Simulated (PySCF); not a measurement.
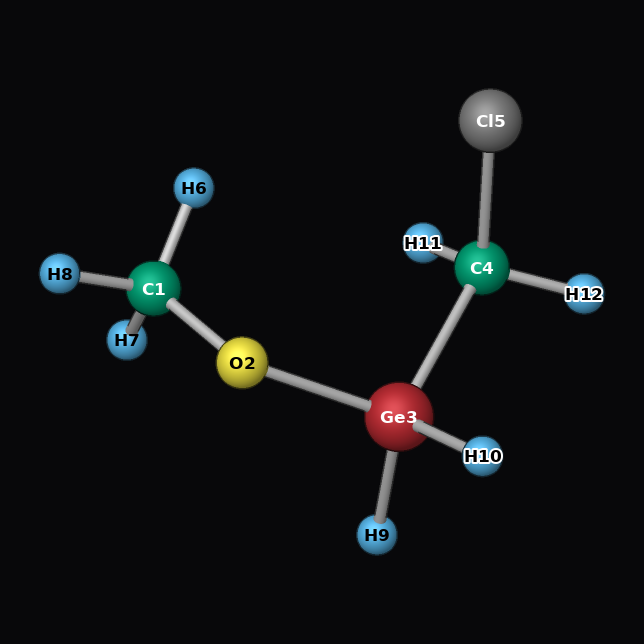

The questions are on isotropic NMR shieldings of the C atoms. The geometry was computed by an optimisation with PBE0-D3(BJ)/def2-SVP. No frequency run is at hand to confirm it as a minimum. Properties computed with GIAO PBE0/pcSseg-1 NMR shielding, non-relativistic, IEF-PCM methanol (PySCF 2.14.0).

List the isotropic NMR shieldings of the C atoms.

| atom | σ (ppm) |
| --- | --- |
| C1 | 130.1 |
| C4 | 151.6 |

Timing: the PBE0/pcSseg-1 NMR shielding run behind this (12 atoms in its input) took 10 s (wall time) on one thread of AMD EPYC 9R14, with a peak memory of 0.95 GiB. The host was shared with other jobs.
